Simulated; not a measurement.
# C2H3F2Si (charge −1): single-point calculation

C2H3F2Si, charge −1, computed with HF/def2-SVP, RHF.

The geometry was optimised with r2SCAN/def2-SVP.

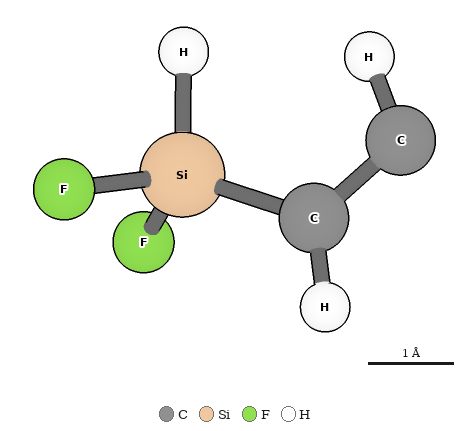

The input geometry (ball-and-stick view, seen at a tilt).

Results in brief

| quantity | value |
| --- | --- |
| outcome | converged |
| total energy | −565.026068 hartree |
| basis functions | 89 |
| SCF solution under orbital rotations | stable |
| hardware | 1 thread of Arm Neoverse V2, 24 GiB of memory available, shared host |
| wall time | 0.76 s |
| peak memory | 0.13 GiB |

The input
```yaml
basis:
  gaussian:
    orbitals: def2-SVP
crystal:
  periodic: [false, false, false]
  atoms:
    - symbol: C
      position_ang: [0.959370, 0.514677, 1.610705]
    - symbol: C
      position_ang: [1.015418, 0.135850, 0.283552]
    - symbol: Si
      position_ang: [-0.512472, -0.214833, -0.620482]
    - symbol: F
      position_ang: [-0.679803, -1.728555, -1.274905]
    - symbol: F
      position_ang: [-0.826527, 0.698273, -1.967761]
    - symbol: H
      position_ang: [-0.137592, 0.532777, 1.901036]
    - symbol: H
      position_ang: [1.999730, 0.047707, -0.226297]
    - symbol: H
      position_ang: [-1.725923, -0.042795, 0.238254]
total_charge: -1
hamiltonian:
  xc: hf
```

Launched with:
```bash
dft run job.yaml --threads 1 --pin off --max-ram 3480MiB --events-out events.jsonl --progress --plain --runs-dir runs
```

The program's output
```
Functional definition: HF
  name "HF"
  exchange = exact_x
  correlation = 0
871 factors; integrals over basis functions are off by at most 1.4e-3 eV
mean field evaluation 1: about -15372.2244 eV, gradient 3.0e1 eV
mean field evaluation 2: about -15372.2659 eV, gradient 3.0e1 eV
mean field evaluation 4: about -15375.0690 eV, gradient 3.4e0 eV
mean field evaluation 8: about -15375.1421 eV, gradient 2.2e-1 eV
mean field -15375.14256867 eV, -565.0260677526 hartree, gradient 1.1e-5 eV, S^2 0.000000; 0 other end points of the search recorded, 0 dependent functions left out
reference -15375.14256867 eV, -565.0260677526 hartree; 24, 24 occupied and 65, 65 virtual orbitals, 871 factors
Total energy: -15375.14256867 eV, -565.0260677526 hartree
```
